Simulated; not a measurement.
Atomic uranium (U) in the configuration [Rn] 5f3 6d1 7s2 (high spin). Method: scalar-relativistic Kohn-Sham, PBE, spin-polarised, spherical densities, finite nucleus; computed with the in-house radial solver.

```
Z 92
configuration [Rn] 5f3 6d1 7s2
relativity scalar-relativistic
functional pbe,pbe
spin polarised
nucleus finite rms 5.8571 fm
c 137.035999084
```

Wanted: the number of electrons inside radius r (solid) and the radial density 4πr²ρ (dashed).

The count levels off at 92 electrons. Half of them lie within 0.344 bohr, 90 % within 1.54 bohr and 99 % within 4.41 bohr. The radial density has minima at 0.0173, 0.0749 and 0.208 bohr, where the count stands at 1.8, 10.9 and 30.1; these part the shells that the density resolves.

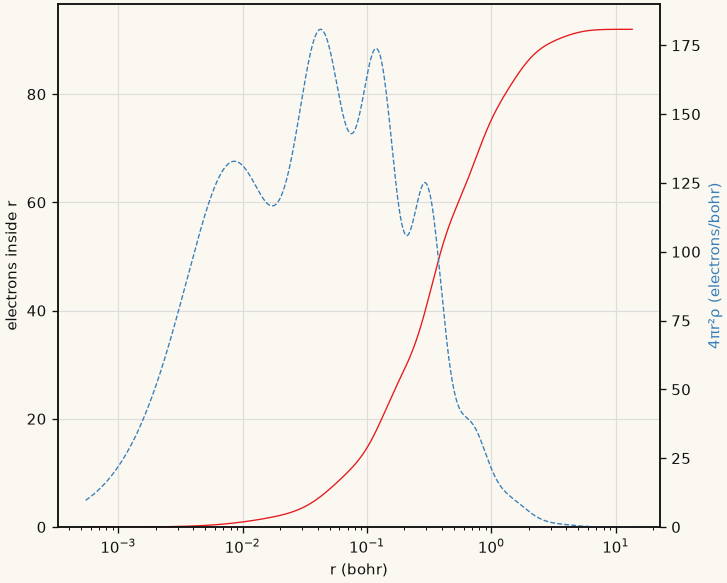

Cost: the run behind this took 5.9 s (wall time) on one thread (processor not recorded).
